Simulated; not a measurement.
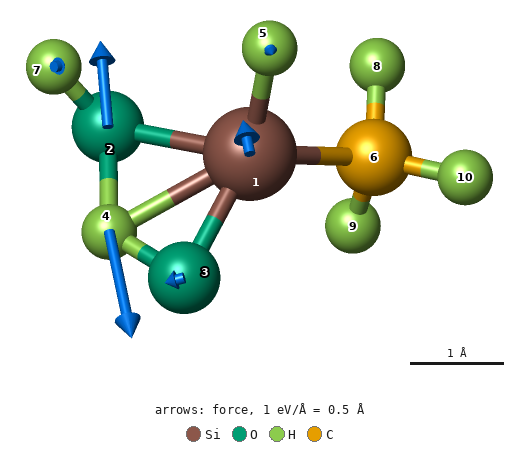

Starting geometry of CH$_{6}$O$_{2}$Si (started from a transition state, displaced along its imaginary mode) with the computed forces as blue arrows. A ball-and-stick model, seen at a tilt.

Computed with RKS PBE0-D4/def2-TZVP. Settings: force threshold 0.005 eV/Å; at most 200 steps.

> What follows when this structure is relaxed?

It isn't relaxed: the largest force vector, on H4, is 2.74 eV/Å. The final displacements follow the starting forces only in part (cosine between the two patterns 0.77). The largest move after the best rigid fit is that of H4, 1.20 Å. Largest moves by element: H 1.20 Å, O 0.42 Å, Si 0.31 Å, C 0.09 Å. Some distances before and after: O2–H4 1.353 → 2.932 Å, Si1–H4 1.739 → 2.253 Å, O3–H4 1.113 → 0.958 Å, Si1–O2 1.748 → 1.649 Å. Among the angles between lasting bonds that change: Si1–O3–H4 77.2° → 117.7°, O2–Si1–O3 84.2° → 110.5°, O3–Si1–C6 122.1° → 105.8°. Among other motions, groups turn about Si1–O3 by about 50°. The energy falls by 37.0 kcal/mol in 28 geometry steps. The largest force component goes from 2.3 to 0.001 eV/Å.

Cost: the PBE0-D4/def2-TZVP run behind this (10 atoms in its input) took 55 s on 4 threads of Intel Xeon at 2.7 GHz. Command: `dft run in.yaml --threads 4 --pin off --events-out ev --progress --plain --max-ram 9574MiB`. The host was shared with other jobs. The program was a development build.
